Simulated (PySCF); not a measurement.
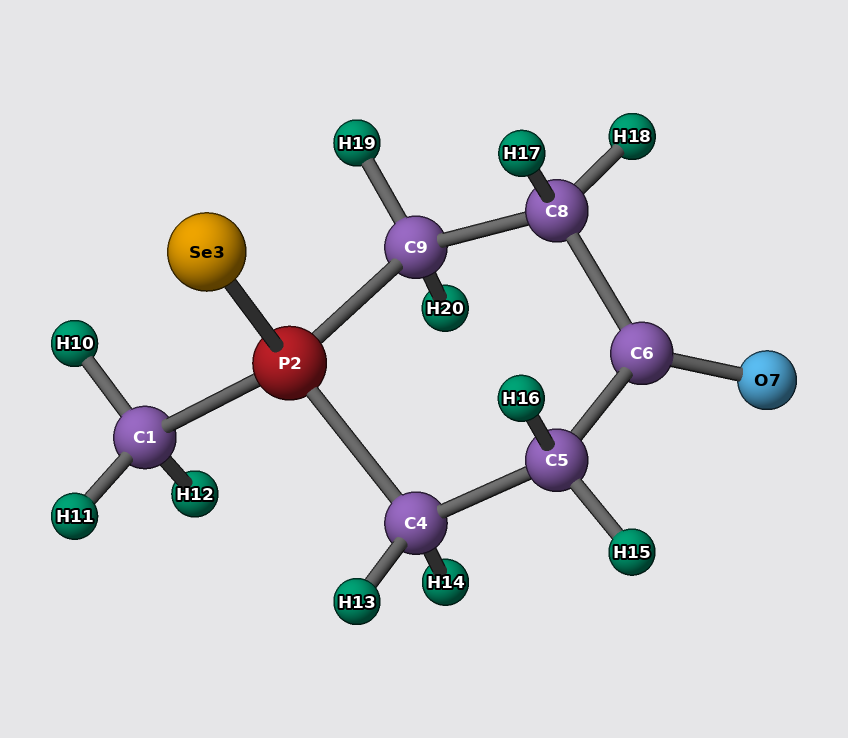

The questions are on isotropic NMR shieldings of the C atoms. The geometry was computed by an optimisation with GFN2-xTB. No frequency run is at hand to confirm it as a minimum. Properties computed with GIAO PBE0/pcSseg-1 NMR shielding, non-relativistic, gas phase (PySCF 2.14.0).

Give the isotropic NMR shieldings of the C atoms atom by atom.

```json
{"atom": "C1", "σ (ppm)": "161.4"}
{"atom": "C4", "σ (ppm)": "146.9"}
{"atom": "C5", "σ (ppm)": "147.6"}
{"atom": "C6", "σ (ppm)": "−26.8"}
{"atom": "C8", "σ (ppm)": "147.6"}
{"atom": "C9", "σ (ppm)": "146.9"}
```

The geometry is semi-empirical. Around P, Se such bond lengths and angles can be off by a tenth of an ångström or more and by several degrees, and values that hang on the shape move with them.

The PBE0/pcSseg-1 NMR shielding run behind this (20 atoms in its input) took 75 s on one thread of Arm Neoverse V1, with a peak memory of 1.1 GiB. The host was shared with other jobs, which can slow a run.
